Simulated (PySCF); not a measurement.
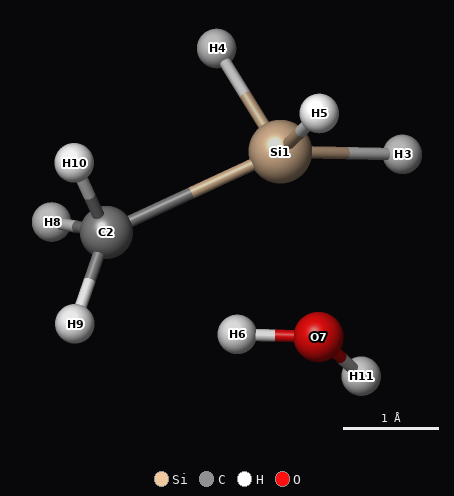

**Figure 1.** The starting structure (ball-and-stick view, seen at a tilt; atoms are numbered from 1 in the order of the input). Bond lengths as drawn: C–H 1.08 to 1.12 Å, C–Si 2.05 Å, H–O 0.86 to 0.98 Å and H–Si 1.46 to 1.55 Å.

# CH₈OSi: geometry relaxation (part 1 of 2)

CH₈OSi, computed with RKS PBE0-D4/def2-TZVP, density fitting (PySCF 2.14.0).

The geometry is a transition state displaced along its imaginary mode. The reaction was set up to form Si1–O7 and C2–H6 and to break Si1–C2 and H6–O7 (atoms counted from 1 in the order of the input); sticks are drawn by distance alone.

## Input file
```python
import json, numpy as np
from pyscf import gto, scf, dft, mp, cc
EV, BOHR = 27.211386245988, 0.529177210903
mol = gto.M(atom="""
Si -0.670130 0.715328 -0.069474
C 0.444822 -0.672436 0.940672
H -1.575482 0.951124 -1.300950
H -1.726424 0.496038 0.916224
H 0.025700 1.984384 0.168991
H 0.775729 -0.472976 -0.773009
O 0.651651 0.050577 -1.446504
H -0.206547 -1.507836 1.231632
H 1.451942 -1.125094 0.755022
H 0.606225 -0.049759 1.802064
H 0.222514 -0.369450 -2.224668
""", basis="def2-tzvp", charge=0, spin=0, max_memory=8670, verbose=0)
def mean_field(mol, dm=None):
    mf = dft.RKS(mol, xc="pbe0").density_fit()
    mf.conv_tol = 1e-9; mf.grids.level = 4
    mf.kernel(dm0=dm)
    if not mf.converged: mf = mf.newton().run(mf.mo_coeff, mf.mo_occ)
    assert mf.converged
    return mf
def d4(mol):
    from pyscf.dispersion.dftd4 import DFTD4Dispersion
    real = gto.M(atom=[(mol.atom_pure_symbol(i), mol.atom_coord(i)) for i in range(11)], unit='B', charge=mol.charge, spin=None, basis='def2-svp', verbose=0)
    r = DFTD4Dispersion(real, xc="pbe0", atm=True).get_dispersion(grad=True); return r["energy"], r["gradient"]
def energy_and_gradient(mol, dm=None):
    mf = mean_field(mol, dm); e, g = d4(mol)
    return mf, (mf.e_tot + e) * EV, (mf.nuc_grad_method().kernel()[:11] + g) * EV / BOHR
out = {}
# rational-function steps on a BFGS-updated Hessian; the first Hessian (eV/A^2) comes from GFN2-xTB
H = np.load("h0.npy"); x = mol.atom_coords(unit="A").ravel(); dm = old = None; trust = 0.2; steps = []
for it in range(90):
    mol.set_geom_(x.reshape(-1, 3), unit="A"); mf, e, g = energy_and_gradient(mol, dm); g = g.ravel(); dm = mf.make_rdm1()
    print(f"relax step {it + 1}: E = {e:.6f} eV, largest force component {abs(g).max():.4f} eV/A", flush=True); steps.append([e, x.reshape(-1, 3).tolist(), (-g).reshape(-1, 3).tolist()])
    if abs(g).max() < 0.008: out['converged'] = True; break
    if old is not None:
        s, z = x - old[0], g - old[1]
        if s @ z > 1e-8: H = H + np.outer(z, z) / (s @ z) - np.outer(H @ s, H @ s) / (s @ H @ s)
        trust = max(0.03, trust / 2) if e > old[2] + 1e-4 else min(0.35, trust * 1.3)
    w, V = np.linalg.eigh(H); w = np.maximum(abs(w), 0.08); f = V.T @ g; M = np.diag(np.append(w, 0.0)); M[-1, :-1] = M[:-1, -1] = f
    dx = V @ (-f / (w - np.linalg.eigvalsh(M)[0])); big = np.linalg.norm(dx.reshape(-1, 3), axis=1).max(); dx *= min(1, trust / big)
    old = (x, g, e); x = x + dx
out.update(energy=e, forces=steps[-1][2], positions=steps[-1][1], steps=steps)
out['s2'] = mf.spin_square()[0]; out['nelec'] = mol.nelec
print(f"Total energy {out['energy']:.6f} eV, <S^2> {out['s2']:.4f}")
json.dump(out, open("out.json", "w"), default=float)
```

Run as:
```bash
OMP_NUM_THREADS=4 python run.py
```

## Output
```
relax step 1: E = -11084.790742 eV, largest force component 8.1533 eV/A
relax step 2: E = -11085.809404 eV, largest force component 3.4279 eV/A
relax step 3: E = -11086.326528 eV, largest force component 1.0444 eV/A
relax step 4: E = -11086.568192 eV, largest force component 1.3585 eV/A
relax step 5: E = -11086.625133 eV, largest force component 2.4379 eV/A
relax step 6: E = -11086.678030 eV, largest force component 1.1847 eV/A
relax step 7: E = -11086.700634 eV, largest force component 1.4697 eV/A
relax step 8: E = -11086.689998 eV, largest force component 1.3266 eV/A
relax step 9: E = -11086.763781 eV, largest force component 0.6550 eV/A
relax step 10: E = -11086.711804 eV, largest force component 1.1978 eV/A
relax step 11: E = -11086.780568 eV, largest force component 0.4281 eV/A
relax step 12: E = -11086.752127 eV, largest force component 0.9199 eV/A
relax step 13: E = -11086.790237 eV, largest force component 0.2537 eV/A
relax step 14: E = -11086.790345 eV, largest force component 0.2459 eV/A
relax step 15: E = -11086.794709 eV, largest force component 0.2479 eV/A
relax step 16: E = -11086.794204 eV, largest force component 0.2487 eV/A
relax step 17: E = -11086.798803 eV, largest force component 0.0658 eV/A
relax step 18: E = -11086.799803 eV, largest force component 0.2268 eV/A
relax step 19: E = -11086.802465 eV, largest force component 0.0983 eV/A
relax step 20: E = -11086.805995 eV, largest force component 0.1090 eV/A
relax step 21: E = -11086.808030 eV, largest force component 0.1243 eV/A
relax step 22: E = -11086.810144 eV, largest force component 0.1339 eV/A
relax step 23: E = -11086.812876 eV, largest force component 0.1046 eV/A
relax step 24: E = -11086.818017 eV, largest force component 0.1567 eV/A
relax step 25: E = -11086.823679 eV, largest force component 0.2891 eV/A
relax step 26: E = -11086.823213 eV, largest force component 0.4621 eV/A
relax step 27: E = -11086.831867 eV, largest force component 0.5102 eV/A
relax step 28: E = -11086.831432 eV, largest force component 0.6356 eV/A
relax step 29: E = -11086.837954 eV, largest force component 0.0798 eV/A
relax step 30: E = -11086.840203 eV, largest force component 0.3505 eV/A
relax step 31: E = -11086.843669 eV, largest force component 0.1903 eV/A
relax step 32: E = -11086.847585 eV, largest force component 0.1473 eV/A
relax step 33: E = -11086.850205 eV, largest force component 0.1471 eV/A
relax step 34: E = -11086.852433 eV, largest force component 0.0795 eV/A
relax step 35: E = -11086.854287 eV, largest force component 0.0685 eV/A
relax step 36: E = -11086.855647 eV, largest force component 0.2258 eV/A
relax step 37: E = -11086.851740 eV, largest force component 0.3400 eV/A
relax step 38: E = -11086.856827 eV, largest force component 0.0583 eV/A
relax step 39: E = -11086.857097 eV, largest force component 0.0753 eV/A
relax step 40: E = -11086.857421 eV, largest force component 0.0405 eV/A
relax step 41: E = -11086.857883 eV, largest force component 0.0241 eV/A
relax step 42: E = -11086.858360 eV, largest force component 0.0326 eV/A
relax step 43: E = -11086.858765 eV, largest force component 0.0314 eV/A
relax step 44: E = -11086.858998 eV, largest force component 0.0289 eV/A
relax step 45: E = -11086.859169 eV, largest force component 0.0233 eV/A
relax step 46: E = -11086.859284 eV, largest force component 0.0280 eV/A
relax step 47: E = -11086.859341 eV, largest force component 0.0104 eV/A
relax step 48: E = -11086.859380 eV, largest force component 0.0179 eV/A
relax step 49: E = -11086.859415 eV, largest force component 0.0098 eV/A
relax step 50: E = -11086.859448 eV, largest force component 0.0150 eV/A
relax step 51: E = -11086.859473 eV, largest force component 0.0110 eV/A
relax step 52: E = -11086.859509 eV, largest force component 0.0117 eV/A
relax step 53: E = -11086.859576 eV, largest force component 0.0191 eV/A
relax step 54: E = -11086.859626 eV, largest force component 0.0266 eV/A
relax step 55: E = -11086.859653 eV, largest force component 0.0095 eV/A
relax step 56: E = -11086.859670 eV, largest force component 0.0132 eV/A
relax step 57: E = -11086.859677 eV, largest force component 0.0059 eV/A
```

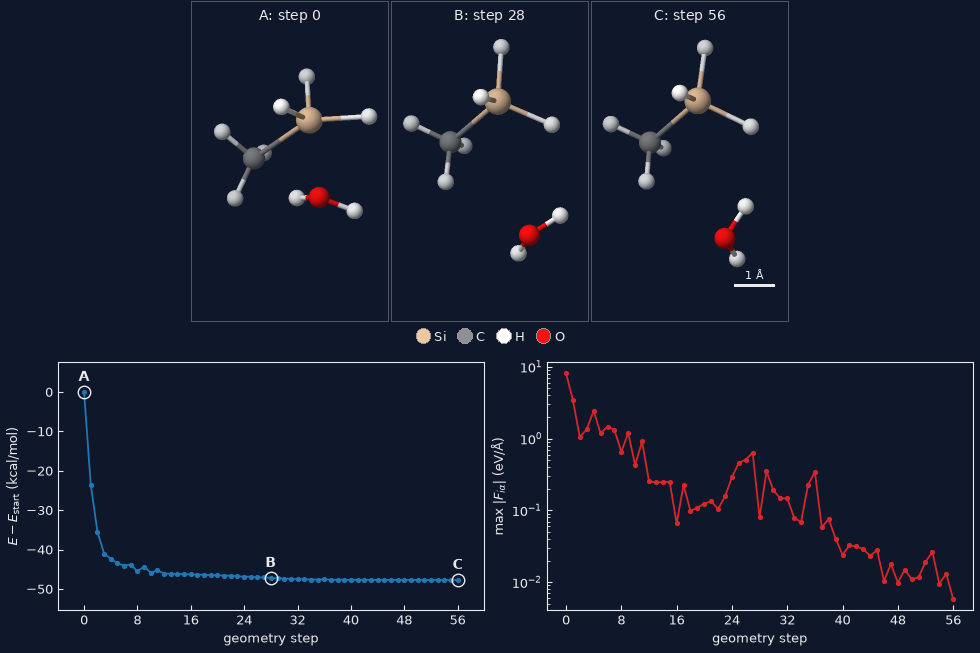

**Figure 2.** Frames of the relaxation (ball-and-stick view, seen at a tilt) above the curves, on which the letters mark them (the first geometry is step 0 here and step 1 in the log).

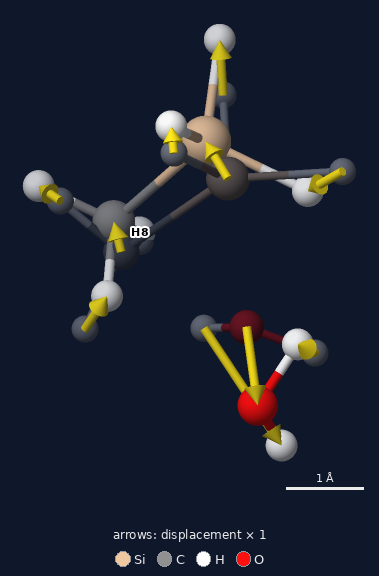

**Figure 3.** Start (faint) and end (solid) with the displacements as yellow arrows, at true length (ball-and-stick view, seen at a tilt). The two geometries are laid on each other by the best rigid fit. The largest move after the best rigid fit is that of H6, 1.85 Å. By element the largest moves are H 1.85 Å, O 1.05 Å, Si 0.61 Å, C 0.41 Å. Among the contacts that change: Si1–C2 2.047 → 1.866 Å, H6–O7 0.862 → 0.960 Å, Si1–H3 1.547 → 1.494 Å, C2–H9 1.120 → 1.092 Å. Among the angles that change: C2–Si1–H3 144.6° → 110.5°, C2–Si1–H4 87.7° → 111.7°, Si1–C2–H9 133.0° → 109.6°. After 56 geometry steps the energy has fallen by 47.7 kcal/mol. Largest force component: 8.2 eV/Å at the start, 0.0059 eV/Å at the end. (Atoms are counted from 1 in the order of the input.)

```
Total energy -11086.859677 eV, <S^2> 0.0000
```

## Trajectory as extended XYZ (Å, eV, eV/Å), 20 of the 57 frames kept, from step=1 to step=57
```
11
Properties=species:S:1:pos:R:3:forces:R:3 step=1 energy=-11084.79074
Si   -0.6701    0.7153   -0.0695   -0.1559  -0.2354   0.2627
C     0.4448   -0.6724    0.9407   -0.3969  -0.3728   0.0927
H    -1.5755    0.9511   -1.3010    0.4058  -0.4007   0.4051
H    -1.7264    0.4960    0.9162   -0.6161   0.2620   0.5895
H     0.0257    1.9844    0.1690    0.0615   0.2730   0.1068
H     0.7757   -0.4730   -0.7730    1.8304  -5.6795   5.3408
O     0.6517    0.0506   -1.4465   -1.1114   4.9898  -8.1533
H    -0.2065   -1.5078    1.2316    0.0616   0.2416   0.0438
H     1.4519   -1.1251    0.7550   -0.5874   0.4479  -0.3761
H     0.6062   -0.0498    1.8021   -0.0236   0.2052   0.7607
H     0.2225   -0.3695   -2.2247    0.5320   0.2689   0.9274
11
Properties=species:S:1:pos:R:3:forces:R:3 step=4 energy=-11086.56819
Si   -0.7939    0.7482    0.2694    0.1262  -0.3622  -0.1782
C     0.2505   -0.6767    0.9714    0.0134   0.5786   0.7527
H    -1.4977    0.4500   -1.0234    0.0851   0.1015   0.2780
H    -1.8647    0.8764    1.3028    0.0044   0.1552  -0.0266
H     0.0028    2.0139    0.2042   -0.2207  -0.2159  -0.0056
H     1.2014   -0.5093   -1.1567   -0.0009   0.5940  -0.5612
O     1.0142    0.1761   -1.8262   -0.7866  -1.3585  -0.5597
H    -0.3412   -1.5749    1.1468   -0.0843  -0.0372  -0.0781
H     1.2079   -0.9698    0.5247   -0.1948   0.1438   0.0600
H     0.4907   -0.2624    1.9762    0.0534  -0.4073  -0.3789
H     0.3302   -0.2720   -2.3890    1.0046   0.8082   0.6974
11
Properties=species:S:1:pos:R:3:forces:R:3 step=7 energy=-11086.70063
Si   -0.8967    0.6841    0.3477   -0.4111   0.4167   0.0305
C     0.1495   -0.6163    1.1320    1.4697  -0.0594  -0.3068
H    -1.4217    0.3395   -0.9812   -0.0394  -0.2320  -0.2699
H    -2.0936    0.8670    1.2047   -0.0815   0.0829   0.1370
H    -0.1780    1.9602    0.2411    0.1340   0.2627   0.0139
H     1.4326   -0.4529   -1.2948   -0.0085  -0.1215  -0.0754
O     1.2604    0.1631   -2.0087   -0.8159  -0.4340  -0.8971
H    -0.4111   -1.5178    1.2789   -0.3080  -0.6767   0.0142
H     1.0745   -0.8552    0.5418   -0.7977   0.1086   0.5528
H     0.4994   -0.2946    2.1171   -0.0554   0.0913  -0.0420
H     0.5851   -0.2774   -2.5795    0.9138   0.5614   0.8428
11
Properties=species:S:1:pos:R:3:forces:R:3 step=10 energy=-11086.71180
Si   -0.9846    0.6267    0.3402   -0.8167   0.5616  -0.7819
C     0.1035   -0.5720    1.1960    1.1978  -0.0986  -0.7732
H    -1.4164    0.1259   -1.0381    0.1757   0.1808   0.6372
H    -2.2225    0.8615    1.1538    0.1078  -0.1247  -0.0966
H    -0.3236    1.9450    0.2032    0.0565   0.0424  -0.0906
H     1.5794   -0.4151   -1.3269    0.1059  -0.0982   0.1126
O     1.4013    0.1878   -2.0479   -0.0384   0.0112  -0.1538
H    -0.4106   -1.4926    1.3520   -0.3018  -0.9136   0.0552
H     1.0479   -0.7515    0.6387   -0.5943  -0.0738   0.2109
H     0.4227   -0.2148    2.1482    0.1218   0.4273   0.8966
H     0.8046   -0.3019   -2.6201   -0.0142   0.0855  -0.0166
11
Properties=species:S:1:pos:R:3:forces:R:3 step=13 energy=-11086.79024
Si   -0.9675    0.6862    0.3493   -0.0201  -0.1595   0.1551
C     0.0925   -0.6240    1.1887   -0.2537   0.1501   0.0507
H    -1.4014    0.2224   -0.9887   -0.0619  -0.0299  -0.0890
H    -2.1911    0.9142    1.1750    0.0629  -0.0110  -0.0405
H    -0.2471    1.9688    0.2088    0.0612   0.0922   0.0073
H     1.5732   -0.4325   -1.3524    0.0471   0.0421  -0.0587
O     1.4194    0.1989   -2.0603    0.0175  -0.0998   0.0482
H    -0.4462   -1.5709    1.2465   -0.0353  -0.0308   0.0180
H     1.0290   -0.8032    0.6726    0.2165  -0.0118  -0.1282
H     0.3398   -0.3128    2.2044   -0.0056   0.0045   0.0610
H     0.8021   -0.2473   -2.6451   -0.0284   0.0537  -0.0239
```

Timing: a run of the PBE0-D4/def2-TZVP calculation behind this (11 atoms in its input) took 7.5 min of wall time on 4 threads of Arm Neoverse V1. The host was shared with other jobs, which can slow a run.
